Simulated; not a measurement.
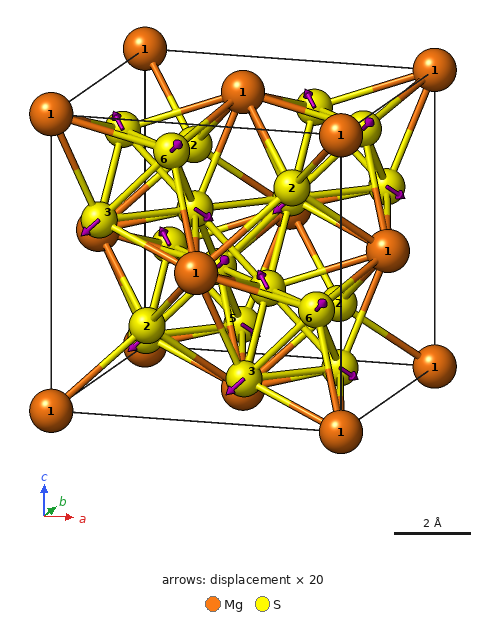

A relaxation of a crystal of MgS5 (a generated structure, set up in F-43m) (coarse preliminary run). The starting structure is drawn; purple arrows show the displacements (the part carried along by the change of the cell is left out), 20 times their true length.

The picture is a ball-and-stick view of the conventional cell (4 times the calculation's cell), seen slightly off an axis. Lengths and directions refer to the drawn axes.

All numbers below come from DFT PBE, scalar-relativistic, plane waves, PAW. (plane-wave cutoff 420 eV; k-point mesh 4 × 4 × 4; occupations gaussian; smearing width 0.1 eV; no spin polarisation; cell and atoms relaxed; force threshold 0.04 eV/Å; at most 70 steps)

Q: Atoms of which element are displaced furthest, and by how much?

A: Sulfur: up to 0.034 Å, against 0.000 Å for magnesium.

Q: What did the optimiser do to the structure, and how much energy did it gain?

A: After 3 accepted moves (4 points after the start) the energy has fallen by 140 meV per atom. Largest force component: 0.051 eV/Å at the start, 0.036 eV/Å at the end. The pressure goes from −8.60 to −0.10 GPa. The SCF was repeated once at an unchanged geometry on a basis and grid sized afresh for the cell, which shifted the energy by 0.1 meV per atom at most. The largest moves relative to the cell, 0.034 Å, are those of S atoms. Mg stays in place. The volume changes by −19.0 %, with a = b = c 8.074 → 7.526 Å (−6.8 %). Near-neighbour distances that change, for instance: S–S 2.855 → 2.605 Å, Mg–S 3.496 → 3.259 Å, Mg–S 3.347 → 3.126 Å, S–S 2.855 → 2.717 Å. The space group stays F-43m (No. 216). The run took 13 s on 1 thread of Arm Neoverse V1, on a shared host, peak memory 0.33 GiB.
